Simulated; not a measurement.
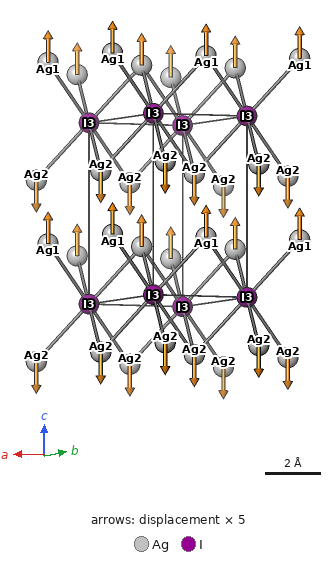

A relaxation of solid Ag₂I (a generated structure, set up in P-3m1) (coarse preliminary run). The starting structure is drawn; orange arrows show the displacements (the part carried along by the change of the cell is left out), 5 times their true length.

The picture is a ball-and-stick view of the cell of the calculation, seen from a free direction.

All numbers below come from DFT PBEsol, scalar-relativistic, plane waves, PAW. Set-up: plane-wave cutoff 420 eV; k-point mesh 6 × 6 × 4; occupations gaussian; smearing width 0.1 eV; no spin polarisation; cell and atoms relaxed; force threshold 0.05 eV/Å; at most 80 steps.

Describe the change and its energy.

Answer. The energy falls by 244 meV per atom in 9 accepted moves (11 points after the start). Largest force component: 1.1 eV/Å at the start, 0.008 eV/Å at the end. The pressure goes from 0.45 to −0.02 GPa. The SCF was repeated twice at an unchanged geometry on a basis and grid sized afresh for the cell, which shifted the energy by 2.5 meV per atom at most. The largest moves relative to the cell, 0.24 Å, are those of Ag1 and Ag2. Ag1 goes along +c. I stays in place. The volume changes by −2.3 %, with a = b 3.540 → 4.010 Å (+13.3 %), c 6.763 → 5.153 Å (−23.8 %). Some distances before and after: Ag1–Ag2 3.338 → 2.771 Å, I3–I3 3.540 → 4.010 Å, Ag1–I3 2.903 → 2.942 Å. Bond angles that change, for instance: Ag1–I3–Ag2 104.9° → 94.1°, I3–Ag1–I3 75.1° → 85.9°, Ag1–I3–Ag1 75.1° → 85.9°. The space group stays P-3m1 (No. 164). The run took roughly 18 core-seconds on a shared host.
